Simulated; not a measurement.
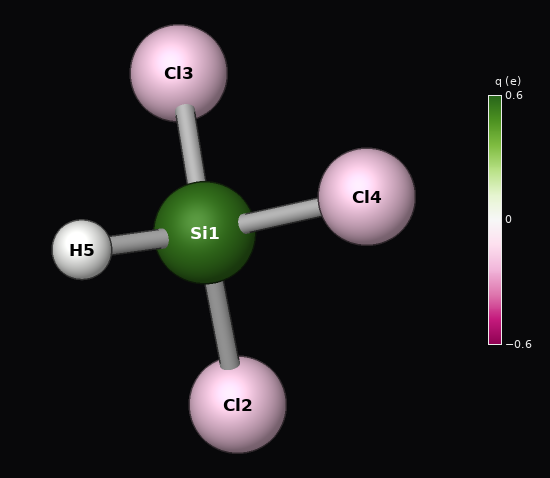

Atoms are coloured by their Mulliken charges. The geometry was computed by an optimisation with PBE0-D4/def2-TZVP. Level of theory: RKS PBE0-D4/def2-TZVP.

Give the Mulliken charges atom by atom.

| atom | value (e) |
| --- | --- |
| Si1 | 0.55 |
| Cl2 | −0.19 |
| Cl3 | −0.19 |
| Cl4 | −0.19 |
| H5 | 0.01 |

Mulliken values depend strongly on the basis set and can even reverse the polarity of a bond.

Cost: the PBE0-D4/def2-TZVP relaxation behind this (5 atoms in its input) took 6 s on 8 threads of Intel Xeon at 2.6 GHz. The host was shared with other jobs. The program was a development build.
